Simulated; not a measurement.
# MoSe: magnetic states, part 2 of 3

This session on MoSe sets out to relax the cell, then find which magnetic order is lowest, then follow the energy without spin against volume.

DFT PBEsol, scalar-relativistic, plane waves, PAW. Earlier steps stand in the parts before.

## (3) Relaxing cell and atoms

input.yaml

```yaml
crystal:
  lattice:
    - [3.1348264954, 0.0, 0.0]
    - [0.0, 3.1348264954, 0.0]
    - [0.0, 0.0, 3.1348264954]
  atoms:
    - { symbol: Mo, position: [0.0, 0.0, 0.0] }
    - { symbol: Se, position: [0.5, 0.5, 0.5] }
basis:
  ecutwfc: 420
kpoints:
  mp_grid: { grid: [14, 14, 14] }
hamiltonian:
  xc: pbesol
scf:
  occupations: { method: gaussian, width: 0.1 }
output:
  forces: true
  stress: true
  eigenvalues: true
  write_density: true
  write_potential: true
  elf: true
  volumetric_format: npy
relax:
  adjacent_minimum: "off"
  f_tol: 0.01
  max_steps: 80
  cell: { stress_tol: 0.05 }
```

Run with:

```sh
$ dft run input.yaml --threads 1 --pin off --max-ram 2560MiB --backend cpu --events-out ev --progress --plain --runs-dir out
```

Standard output:

```text
Warning: RAYON_NUM_THREADS=1 ignored (pool sized by the plan → 1); use --threads N
Engine: dft, x86_64-unknown-linux-gnu
Pseudopotentials: kind: paw
Pseudopotential: Mo, paw, valence charge 14, recommended cutoff 420 eV (normal), Mo.paw
Pseudopotential: Se, paw, valence charge 16, recommended cutoff 420 eV (normal), Se.paw
Functional definition: PBEsol
  exchange = pbesol_x
  correlation = pbesol_c
Crystal: 2 atoms, lattice volume = 30.806 Å³
Basis set: ecut = 420 eV, 619 PW (Γ), exchange–correlation on 48×48×48 points (8 copies of the dense FFT grid, shifted against one another)
Bands: 19, of which v1, the nominal top of the filled ones, is band 15 counted from 1 (14 counted from 0)
Symmetry: 48 space group operations
Space group: Pm-3m (ITA 221), of the structure as read, at distance tolerance 3.1e-5 Å
k-points: 120 of 2744
Non-local potential: Mo, projectors of the file, l = 0: 3, l = 1: 2, l = 2: 2, l = 3: 1
Non-local potential: Se, projectors of the file, l = 0: 2, l = 1: 2, l = 2: 3, l = 3: 1
PAW form: soft (Blöchl's): semilocal exchange-correlation on the pseudo side does not see the compensation charge
PAW frozen core: Mo, regenerated for the run's functional, and the local potential with it (the file was generated under x = pbe(κ = 0.804, μ = 0.2195149727645171), c = pbe(β = 0.06672455060314922))
PAW frozen core: Se, regenerated for the run's functional, and the local potential with it (the file was generated under x = pbe(κ = 0.804, μ = 0.2195149727645171), c = pbe(β = 0.06672455060314922))
PAW one-centre angular grid: Mo, 590 points (default); XC on 64 Gauss nodes
PAW one-centre angular grid: Se, 590 points (default); XC on 64 Gauss nodes
Initial density: superposition of atomic densities (neutral atoms: chi_scale 0, normalization atom), corrected by the library's trained network
Initial wavefunctions: pseudopotential atomic-orbital guess
Functional: x = pbesol(κ = 0.804, μ = 0.12345679012345678), c = pbesol(β = 0.046)
SCF iter   1: F=—  HF=-10321.711802 eV  |F-HF|=—  |Δ(HF+E_count)|=         —  Δρ=9.40e-3  dr2=1.73e-2  ethr=1.77e-3  ⟨swp⟩=5.0  Hψ=10258  notcnv=0
preconditioner: auto → none  [metal: Δε(μ)=0.017 eV  Ē_g=8.516 eV  σ=0.100 eV  W_gap=0.10  n_scr=6 (ndim 8)  ℏωp=23.2 eV  f_vac=0.000  D(μ)=1.70/eV (n_scr^D=18)  sad-step TF]
SCF iter   2: F=—  HF=-10321.709363 eV  |F-HF|=—  |Δ(HF+E_count)|=   2.44e-3  Δρ=5.46e-3  dr2=7.50e-3  ethr=5.78e-5  ⟨swp⟩=1.5  Hψ=3821  notcnv=0
SCF iter   3: F=—  HF=-10321.707821 eV  |F-HF|=—  |Δ(HF+E_count)|=   1.54e-3  Δρ=5.17e-4  dr2=6.04e-5  ethr=2.50e-5  ⟨swp⟩=2.0  Hψ=2602  notcnv=0
SCF iter   4: F=—  HF=-10321.707737 eV  |F-HF|=—  |Δ(HF+E_count)|=   8.33e-5  Δρ=1.81e-4  dr2=1.27e-5  ethr=2.01e-7  ⟨swp⟩=2.0  Hψ=3848  notcnv=0
SCF iter   5: F=—  HF=-10321.707740 eV  |F-HF|=—  |Δ(HF+E_count)|=   2.85e-6  Δρ=3.74e-5  dr2=1.73e-7  ethr=4.25e-8  ⟨swp⟩=2.5  Hψ=3438  notcnv=0
SCF iter   6: F=-10321.707740 eV  HF=-10321.707740 eV  |F-HF|=8.93e-10  |Δ(HF+E_count)|=   2.63e-8  Δρ=4.90e-6  dr2=3.62e-9  ethr=3.33e-10  ⟨swp⟩=7.9  Hψ=14355  notcnv=0
SCF 1 converged in 6 iterations: F = -10321.707740 eV  dr2 = 3.62e-9
relax step   1: F+E_penalty+E_count = -10321.70774021 eV  Δ(F+E_penalty+E_count) = +0.000e0 eV  max|allowed force component| = 9.861e-30 eV/Å  Δτ_max = 0.0000 Å  P = -5.086 GPa  Ω = 30.806 Å³  (6 SCF iters, dr2 threshold 1.00e-7 eV, accepted)
Crystal: 2 atoms, lattice volume = 29.120 Å³
Basis set: ecut = 420 eV, 587 PW (Γ), exchange–correlation on 48×48×48 points (8 copies of the dense FFT grid, shifted against one another)
Initial density: handed on by an earlier stage of this run
Initial wavefunctions: those handed on with the density
iter 1 solved again at ethr=5.02e-6 eV; its pass at ethr=3.10e-3 eV (dr2=1.51e-3 eV) is discarded
SCF iter   1: F=—  HF=-10321.703830 eV  |F-HF|=—  |Δ(HF+E_count)|=         —  Δρ=2.41e-3  dr2=1.48e-3  ethr=5.02e-6  ⟨swp⟩=1.4  Hψ=13854  notcnv=0
preconditioner: auto → none  [metal: Δε(μ)=0.027 eV  Ē_g=8.924 eV  σ=0.100 eV  W_gap=0.15  n_scr=6 (ndim 8)  ℏωp=23.8 eV  f_vac=0.000  D(μ)=1.63/eV (n_scr^D=18)]
SCF iter   2: F=—  HF=-10321.703711 eV  |F-HF|=—  |Δ(HF+E_count)|=   1.19e-4  Δρ=1.02e-3  dr2=2.16e-4  ethr=4.94e-6  ⟨swp⟩=1.4  Hψ=2519  notcnv=0
SCF iter   3: F=—  HF=-10321.703744 eV  |F-HF|=—  |Δ(HF+E_count)|=   3.27e-5  Δρ=1.06e-4  dr2=1.42e-6  ethr=7.20e-7  ⟨swp⟩=2.1  Hψ=3090  notcnv=0
SCF iter   4: F=—  HF=-10321.703749 eV  |F-HF|=—  |Δ(HF+E_count)|=   5.45e-6  Δρ=2.14e-5  dr2=1.11e-7  ethr=4.75e-9  ⟨swp⟩=2.0  Hψ=3955  notcnv=0
iter 5 did not close the SCF: its close was put off for the readings that it lacked (scf_convergence_deferred on its scf_iter line)
SCF iter   5: F=-10321.703749 eV  HF=-10321.703749 eV  |F-HF|=2.38e-9  |Δ(HF+E_count)|=   1.28e-7  Δρ=3.63e-6  dr2=2.89e-9  ethr=3.71e-10  ⟨swp⟩=2.0  Hψ=4077  notcnv=0
SCF iter   6: F=-10321.703749 eV  HF=-10321.703749 eV  |F-HF|=1.82e-12  |Δ(HF+E_count)|=  9.93e-10  Δρ=8.59e-7  dr2=5.60e-11  ethr=9.64e-12  ⟨swp⟩=4.2  Hψ=11783  notcnv=0
SCF 2 converged in 6 iterations: F = -10321.703749 eV  dr2 = 5.60e-11
relax step   2: F+E_penalty+E_count = -10321.70374921 eV  Δ(F+E_penalty+E_count) = +3.991e-3 eV  max|allowed force component| = 7.889e-31 eV/Å  Δτ_max = 0.0000 Å  P = +6.521 GPa  Ω = 29.120 Å³  energy of the carried Pulay correction = +2.685e-4 eV  (6 SCF iters, dr2 threshold 2.00e-7 eV, rejected (line search))
Crystal: 2 atoms, lattice volume = 30.044 Å³
iter 1 solved again at ethr=1.84e-6 eV; its pass at ethr=3.10e-3 eV (dr2=5.52e-4 eV) is discarded
SCF iter   1: F=—  HF=-10321.720983 eV  |F-HF|=—  |Δ(HF+E_count)|=         —  Δρ=1.38e-3  dr2=5.25e-4  ethr=1.84e-6  ⟨swp⟩=2.0  Hψ=13202  notcnv=0
preconditioner: auto → none  [metal: Δε(μ)=0.012 eV  Ē_g=8.682 eV  σ=0.100 eV  W_gap=0.07  n_scr=6 (ndim 8)  ℏωp=23.5 eV  f_vac=0.000  D(μ)=1.63/eV (n_scr^D=18)]
SCF iter   2: F=—  HF=-10321.720940 eV  |F-HF|=—  |Δ(HF+E_count)|=   4.34e-5  Δρ=5.72e-4  dr2=7.32e-5  ethr=1.75e-6  ⟨swp⟩=1.5  Hψ=2595  notcnv=0
SCF iter   3: F=—  HF=-10321.720954 eV  |F-HF|=—  |Δ(HF+E_count)|=   1.43e-5  Δρ=6.61e-5  dr2=5.42e-7  ethr=2.44e-7  ⟨swp⟩=2.2  Hψ=3061  notcnv=0
SCF iter   4: F=—  HF=-10321.720953 eV  |F-HF|=—  |Δ(HF+E_count)|=   8.34e-7  Δρ=1.27e-5  dr2=4.36e-8  ethr=1.81e-9  ⟨swp⟩=2.0  Hψ=3955  notcnv=0
SCF iter   5: F=—  HF=-10321.720953 eV  |F-HF|=—  |Δ(HF+E_count)|=   2.80e-8  Δρ=2.30e-6  dr2=2.05e-9  ethr=1.45e-10  ⟨swp⟩=2.0  Hψ=4071  notcnv=0
SCF iter   6: F=—  HF=-10321.720953 eV  |F-HF|=—  |Δ(HF+E_count)|=  5.97e-10  Δρ=4.75e-7  dr2=1.73e-11  ethr=1.00e-12  ⟨swp⟩=4.2  Hψ=11058  notcnv=0
SCF iter   7: F=-10321.720953 eV  HF=-10321.720953 eV  |F-HF|=1.82e-12  |Δ(HF+E_count)|=  1.82e-12  Δρ=8.29e-8  dr2=2.44e-12  ethr=1.00e-12  ⟨swp⟩=4.6  Hψ=8403  notcnv=0
SCF 3 converged in 7 iterations: F = -10321.720953 eV  dr2 = 2.44e-12
relax step   3: F+E_penalty+E_count = -10321.72095329 eV  Δ(F+E_penalty+E_count) = -1.321e-2 eV  max|allowed force component| = 1.643e-30 eV/Å  Δτ_max = 0.0000 Å  P = -0.301 GPa  Ω = 30.044 Å³  energy of the carried Pulay correction = +1.195e-4 eV  (7 SCF iters, accepted)
Crystal: 2 atoms, lattice volume = 30.000 Å³
iter 1 solved again at ethr=4.05e-9 eV; its pass at ethr=3.10e-3 eV (dr2=1.21e-6 eV) is discarded
SCF iter   1: F=—  HF=-10321.720998 eV  |F-HF|=—  |Δ(HF+E_count)|=         —  Δρ=6.29e-5  dr2=1.07e-6  ethr=4.05e-9  ⟨swp⟩=2.2  Hψ=12085  notcnv=0
preconditioner: auto → none  [metal: Δε(μ)=0.011 eV  Ē_g=8.689 eV  σ=0.100 eV  W_gap=0.06  n_scr=6 (ndim 8)  ℏωp=23.5 eV  f_vac=0.000  D(μ)=1.63/eV (n_scr^D=18)]
iter 2 did not close the SCF: its close was put off for the readings that it lacked (scf_convergence_deferred on its scf_iter line)
SCF iter   2: F=-10321.721002 eV  HF=-10321.721002 eV  |F-HF|=2.85e-8  |Δ(HF+E_count)|=   4.45e-6  Δρ=2.68e-5  dr2=1.54e-7  ethr=3.56e-9  ⟨swp⟩=1.2  Hψ=2421  notcnv=0
iter 3 did not close the SCF: its close was put off for the readings that it lacked (scf_convergence_deferred on its scf_iter line)
SCF iter   3: F=-10321.721002 eV  HF=-10321.721002 eV  |F-HF|=1.03e-9  |Δ(HF+E_count)|=   1.94e-8  Δρ=2.68e-6  dr2=8.48e-10  ethr=5.14e-10  ⟨swp⟩=2.3  Hψ=3314  notcnv=0
iter 4 did not close the SCF: its close was put off for the readings that it lacked (scf_convergence_deferred on its scf_iter line)
SCF iter   4: F=-10321.721002 eV  HF=-10321.721002 eV  |F-HF|=1.04e-10  |Δ(HF+E_count)|=   1.11e-9  Δρ=4.07e-7  dr2=4.78e-11  ethr=2.83e-12  ⟨swp⟩=2.0  Hψ=3951  notcnv=0
iter 5 did not close the SCF: its close was put off for the readings that it lacked (scf_convergence_deferred on its scf_iter line)
SCF iter   5: F=-10321.721002 eV  HF=-10321.721002 eV  |F-HF|=5.46e-12  |Δ(HF+E_count)|=  4.37e-11  Δρ=8.77e-8  dr2=3.18e-12  ethr=1.00e-12  ⟨swp⟩=2.9  Hψ=3578  notcnv=0
SCF iter   6: F=-10321.721002 eV  HF=-10321.721002 eV  |F-HF|=1.82e-12  |Δ(HF+E_count)|=  5.46e-12  Δρ=1.74e-8  dr2=2.83e-14  ethr=1.00e-12  ⟨swp⟩=3.7  Hψ=8661  notcnv=0
SCF 4 converged in 6 iterations: F = -10321.721002 eV  dr2 = 2.83e-14
relax step   4: F+E_penalty+E_count = -10321.72100200 eV  Δ(F+E_penalty+E_count) = -4.871e-5 eV  max|allowed force component| = 1.233e-31 eV/Å  Δτ_max = 0.0000 Å  P = -0.002 GPa  Ω = 30.000 Å³  energy of the carried Pulay correction = +1.265e-4 eV  (6 SCF iters, dr2 threshold 2.00e-7 eV, accepted)
Initial wavefunctions: pseudopotential atomic-orbital guess (no wavefunctions were taken with the density)
iter 1 solved again at ethr=4.22e-9 eV; its pass at ethr=3.10e-3 eV (dr2=1.27e-6 eV) is discarded
SCF iter   1: F=—  HF=-10321.720863 eV  |F-HF|=—  |Δ(HF+E_count)|=         —  Δρ=3.29e-5  dr2=4.35e-8  ethr=4.22e-9  ⟨swp⟩=3.5  Hψ=17371  notcnv=0
preconditioner: auto → none  [metal: Δε(μ)=0.011 eV  Ē_g=8.690 eV  σ=0.100 eV  W_gap=0.06  n_scr=6 (ndim 8)  ℏωp=23.5 eV  f_vac=0.000  D(μ)=1.63/eV (n_scr^D=18)]
SCF iter   2: F=—  HF=-10321.720867 eV  |F-HF|=—  |Δ(HF+E_count)|=   4.50e-6  Δρ=1.62e-5  dr2=1.11e-8  ethr=1.45e-10  ⟨swp⟩=2.0  Hψ=3839  notcnv=0
SCF iter   3: F=—  HF=-10321.720867 eV  |F-HF|=—  |Δ(HF+E_count)|=   5.49e-9  Δρ=4.02e-6  dr2=5.92e-10  ethr=3.69e-11  ⟨swp⟩=2.8  Hψ=3536  notcnv=0
iter 4 did not close the SCF: its close was put off for the readings that it lacked (scf_convergence_deferred on its scf_iter line)
SCF iter   4: F=-10321.720867 eV  HF=-10321.720867 eV  |F-HF|=1.46e-11  |Δ(HF+E_count)|=  6.46e-10  Δρ=5.06e-7  dr2=1.89e-11  ethr=1.97e-12  ⟨swp⟩=2.8  Hψ=3992  notcnv=0
iter 5 did not close the SCF: its close was put off for the readings that it lacked (scf_convergence_deferred on its scf_iter line)
SCF iter   5: F=-10321.720867 eV  HF=-10321.720867 eV  |F-HF|=3.64e-12  |Δ(HF+E_count)|=  1.82e-11  Δρ=2.37e-8  dr2=5.39e-14  ethr=1.00e-12  ⟨swp⟩=1.0  Hψ=2280  notcnv=0
iter 6 did not close the SCF: its close was put off for the readings that it lacked (scf_convergence_deferred on its scf_iter line)
SCF iter   6: F=-10321.720867 eV  HF=-10321.720867 eV  |F-HF|=1.82e-12  |Δ(HF+E_count)|=  3.64e-12  Δρ=2.73e-9  dr2=1.94e-15  ethr=1.00e-12  ⟨swp⟩=1.0  Hψ=2280  notcnv=0
iter 7 did not close the SCF: its close was put off for the readings that it lacked (scf_convergence_deferred on its scf_iter line)
SCF iter   7: F=-10321.720867 eV  HF=-10321.720867 eV  |F-HF|=1.82e-12  |Δ(HF+E_count)|=  3.64e-12  Δρ=7.28e-10  dr2=4.01e-17  ethr=1.00e-12  ⟨swp⟩=1.0  Hψ=2280  notcnv=0
SCF iter   8: F=-10321.720867 eV  HF=-10321.720867 eV  |F-HF|=0.00e0  |Δ(HF+E_count)|=  1.82e-12  Δρ=6.56e-11  dr2=8.52e-19  ethr=1.00e-12  ⟨swp⟩=1.3  Hψ=5150  notcnv=0
SCF 5 converged in 8 iterations: F = -10321.720867 eV  dr2 = 8.52e-19
relax step   5: F+E_penalty+E_count = -10321.72086712 eV  Δ(F+E_penalty+E_count) = +1.349e-4 eV  max|allowed force component| = 4.684e-31 eV/Å  Δτ_max = 0.0000 Å  P = +0.001 GPa  Ω = 30.000 Å³  stress off target by 9.66e-4 GPa  SCF on the basis re-selected at this cell (its energy is not comparable with the rows above)  (8 SCF iters)
basis re-selected at this cell: Δ(F+E_penalty+E_count) = +1.349e-4 eV, ΔP = +0.003 GPa vs the last step (what re-selecting the basis moved, of the pressure what is left beyond the Pulay correction that the steps carried, after the strain that the cell walked since its last selection, with what the two solves' SCF thresholds leave and, on support functions, any second-order correction that the steps lacked; it is no measure of the basis error at this ecutwfc). This SCF's stress stands 9.66e-4 GPa from its target on what of the cell is left free (relax.cell.stress_tol is 5.00e-2 GPa) and its largest allowed force component is 4.68e-31 eV/Å (relax.f_tol is 1.00e-2 eV/Å): within both
SCF converged after 8 iterations
Free energy (F): -10321.720867 eV
Harris-Foulkes:  -10321.720867 eV  (|F-HF|=0.00e0)
Internal energy: -10321.712706 eV  (E = F + TS)
E sigma→0 (E₀):  -10321.716787 eV
Entropy (-TS):   -0.008161 eV (-4.081 meV/atom)
Fermi energy:    19.897453 eV
--- Per-component energies (eV) ---
  E_band       = -295.214200
  E_kinetic    = 565.041367
  E_local      = -2520.396706  (includes V_loc(G=0)·N_el)
  E_nonlocal   = -444.013549
  E_hartree    = 1182.393399
  E_xc         = -287.750173
  E_vxc        = -329.367311  (∫ρ·V_xc dr)
  E_paw        = -5014.132717  (= ΣΔE_a)
  E_vpaw       = 68.735770  (= ΣTr[D̂ρ^β])
  E_aug_tail   = -0.000568  (compensation charges beyond the density's cutoff)
  E_ewald      = -3804.071508
  E_core_change = 1.217750  (= ΣΔE_core)
  E_smearing   = -0.008161  (= −TS)
  E_closure    = -0.000000  (closes the sum)
  Σ components = -10321.720867   (vs F -10321.720867, Δ=0.00e0)
--- Forces (eV/Å), atoms counted from 1 ---
  atom   1  Mo     0.00000000    -0.00000000    -0.00000000
  atom   2  Se     0.00000000     0.00000000     0.00000000
  max |Σ_I F_I| component: 1.12e-30 eV/Å
--- Stress (GPa, compression-positive) ---
        0.000966       0.000000      -0.000000
       -0.000000       0.000966       0.000000
       -0.000000       0.000000       0.000966
  P = ⅓ Tr σ = 0.0010 GPa (0.010 kbar)
--- Band table (eV; the first three rows and the last of 120) ---
  k-point 0: bands = ["-41.1041", "-29.2689", "-29.2689", "-29.2615", "-29.2615", "-29.2615", "-15.1215", "-15.1215", "-15.1215", "3.0318", "16.1031", "16.1031", "18.0469", "18.0469", "18.0469", "20.5586", "20.5586", "20.5586", "23.6234"]
  k-point 1: bands = ["-41.1028", "-29.2689", "-29.2685", "-29.2616", "-29.2616", "-29.2615", "-15.1392", "-15.1197", "-15.1197", "3.1020", "15.8213", "16.1431", "17.8691", "17.8691", "18.0605", "20.5739", "20.7803", "20.7803", "23.9867"]
  k-point 2: bands = ["-41.0991", "-29.2689", "-29.2673", "-29.2620", "-29.2620", "-29.2614", "-15.1883", "-15.1148", "-15.1148", "3.3067", "15.0025", "16.2590", "17.4690", "17.4690", "18.3161", "20.6171", "21.3171", "21.3171", "24.7741"]
  k-point 119: bands = ["-41.0272", "-29.2670", "-29.2670", "-29.2670", "-29.2555", "-29.2555", "-15.3537", "-15.3537", "-15.3537", "7.1783", "12.0090", "12.0090", "12.0090", "22.4065", "22.4065", "22.8516", "22.8516", "22.8516", "24.8235"]
--- Relaxed structure (4 steps of the walk, 3 accepted, 1 SCFs on fresh bases) ---
  F+E_penalty+E_count = -10321.72086712 eV   max|allowed force component| = 4.684e-31 eV/Å   (the final SCF, on the basis selected at the relaxed cell)
  cell:  # Å, volume = 30.0000 Å³
    - [3.107232486004686, -5.296307347064899e-34, -6.018531076210112e-35]
    - [-3.2901303216615278e-34, 3.107232486004686, 0.0]
    - [-3.4907480242018654e-34, 0.0, 3.107232486004686]
  atoms:
    - { symbol: Mo, position: [2.910220674254766e-49, 2.182665505691075e-49, -8.7306620227643e-49] }
    - { symbol: Se, position: [0.5, 0.5, 0.5] }
```

Run time: 23 s. Hardware: 1 thread of Intel Xeon Platinum 8259CL at 2.50GHz (Skylake/Cascade Lake), shared host; peak memory 0.45 GiB.

Step by step:

| step | E - E(step 1) (eV/cell) | largest force component (eV/Å) | pressure (GPa) | volume (Å³) |
| --- | --- | --- | --- | --- |
| 1 | 0.0000 | 0.0000 | -5.09 | 30.81 |
| 2 | 0.0040 | 0.0000 | 6.52 | 29.12 |
| 3 | -0.0132 | 0.0000 | -0.30 | 30.04 |
| 4 | -0.0133 | 0.0000 | 0.00 | 30.00 |
| 5 | -0.0131 | 0.0000 | 0.00 | 30.00 |

Step 1 is the start. Step 5 repeats the geometry before it on a plane-wave basis chosen anew for that cell, so its energy need not be comparable with the rows above. Step 2 was tried and not accepted.

|  | before | after | change |
| --- | --- | --- | --- |
| a (Å) | 3.135 | 3.107 | -0.9 % |
| b (Å) | 3.135 | 3.107 | -0.9 % |
| c (Å) | 3.135 | 3.107 | -0.9 % |
| volume (Å³/atom) | 15.40 | 15.00 | -2.6 % |
| shortest distance (Å) | 2.715 | 2.691 | -0.9 % |
| space group (0.01 Å) | Pm-3m | Pm-3m | same |

Forces and stress were held to the start's 48 operations: a distortion of lower symmetry was not tested.

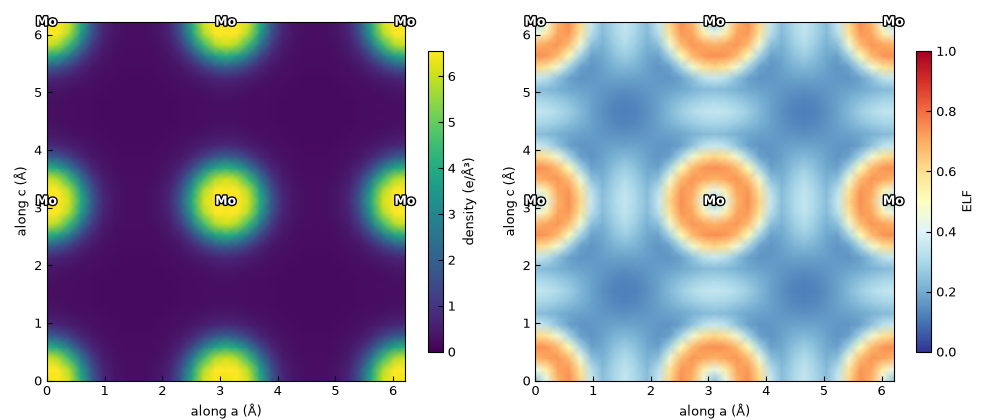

Density (left) and ELF (right) in a lattice plane of the grid's cell (edges 3.11 and 3.11 Å, at 0.000 of the third edge), which holds Mo. Only atoms in the plane are labelled. Both are smooth fields of the valence electrons: close to the nuclei they are not physical.

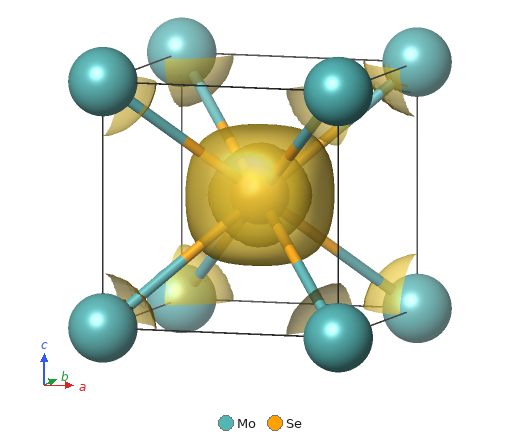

Surface of ELF = 0.70, drawn in one cell.

Outside the cores ELF peaks at 0.76 in the shell around Se, 0.8 Å from Se.

## (4) Start: large parallel starting moments

input.yaml

```yaml
crystal:
  lattice:
    - [3.107232486, 0.0, 0.0]
    - [0.0, 3.107232486, 0.0]
    - [0.0, 0.0, 3.107232486]
  atoms:
    - { symbol: Mo, position: [0.0, 0.0, 0.0], spin: 3.5 }
    - { symbol: Se, position: [0.5, 0.5, 0.5] }
basis:
  ecutwfc: 420
kpoints:
  mp_grid: { grid: [14, 14, 14] }
hamiltonian:
  xc: pbesol
scf:
  occupations: { method: gaussian, width: 0.1 }
  lower_state_search: "off"
output:
  forces: true
  stress: true
  eigenvalues: true
  populations: true
magnetization:
  spin_polarized: true
```

Run with:

```sh
$ dft run input.yaml --threads 1 --pin off --max-ram 2560MiB --backend cpu --events-out ev --progress --plain --runs-dir out
```

Standard output (excerpt; [...] marks lines left out):

```text
Warning: RAYON_NUM_THREADS=1 ignored (pool sized by the plan → 1); use --threads N
[...]
[... 4 set-up lines as earlier in the session ...]
[...]
Crystal: 2 atoms, lattice volume = 30.000 Å³
Basis set: ecut = 420 eV, 587 PW (Γ), exchange–correlation on 48×48×48 points (8 copies of the dense FFT grid, shifted against one another)
[...]
WARN: the starting moments were not kept: the SCF closed with an absolute magnetisation of 6.6e-7 μB, where they sum to 3.5 μB in size (1 site). That is at most 0.1 of that sum. Measured as dr2_m measures the in/out step, that magnetisation stands 7.2e-14 eV from none, at or under the [...]
Fermi energy:    19.897454 eV
[...]
--- Forces (eV/Å), atoms counted from 1 ---
  atom   1  Mo    -0.00000000     0.00000000    -0.00000000
  atom   2  Se    -0.00000000     0.00000000    -0.00000000
[...]
--- Stress (GPa, compression-positive) ---
        0.000983       0.000000       0.000000
       -0.000000       0.000983      -0.000000
        0.000000      -0.000000       0.000983
  P = ⅓ Tr σ = 0.0010 GPa (0.010 kbar)
--- Band table (eV; the first three rows and the last of 240) ---
[... band rows left out ...]
[...]
--- Löwdin populations: 2 sites ---
  site symbol       q [e]    m [muB]
     0     Mo     14.0108    -0.0000
     1     Se     15.8233     0.0000
  spilling = 0.005531 (of n_electrons = 30.000000)
```

Wall time 17 s (1 thread of Intel Xeon Platinum 8259CL at 2.50GHz (Skylake/Cascade Lake), shared host); peak memory 0.46 GiB.

Read-out: -5160.8584 eV/atom at zero smearing, pressure 0.00 GPa and no gap on the mesh. The moments have vanished. The log warns that the starting moments were lost.

[end of part 2 of 3]
